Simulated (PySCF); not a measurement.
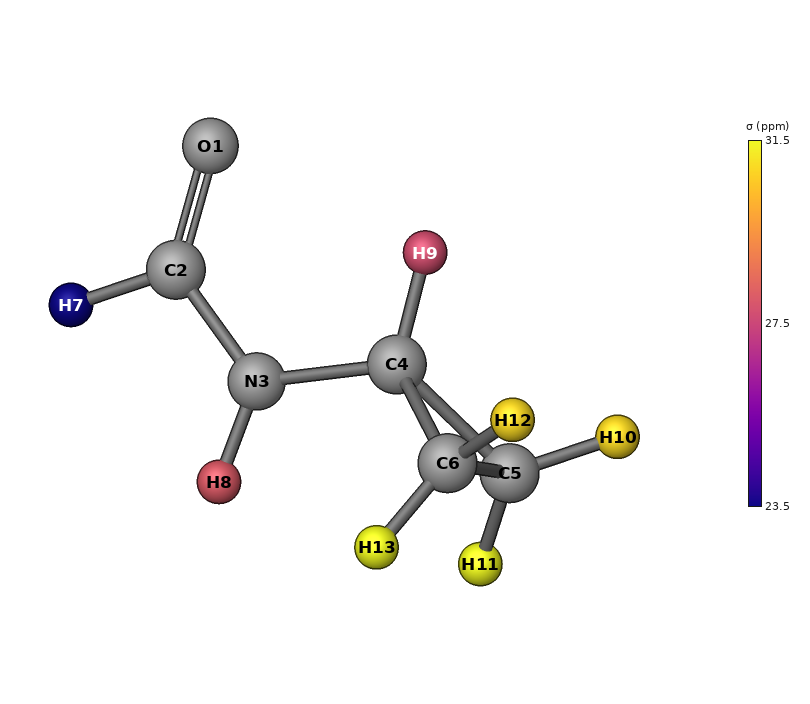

Atoms are coloured by their isotropic NMR shieldings (H only, the others grey). Geometry: an end point of a reaction path computed with GFN2-xTB. Properties computed with GIAO PBE0/pcSseg-1 NMR shielding, non-relativistic, gas phase (PySCF 2.14.0).

List the isotropic NMR shieldings of the H atoms.

```tsv
atom	σ (ppm)
H7	23.50
H8	28.07
H9	27.77
H10	30.93
H11	31.48
H12	30.93
H13	31.47
```

The PBE0/pcSseg-1 NMR shielding run behind this (13 atoms in its input) took 18 s (wall time) on one thread of Arm Neoverse N1, with a peak memory of 0.65 GiB. The host was shared with other jobs.
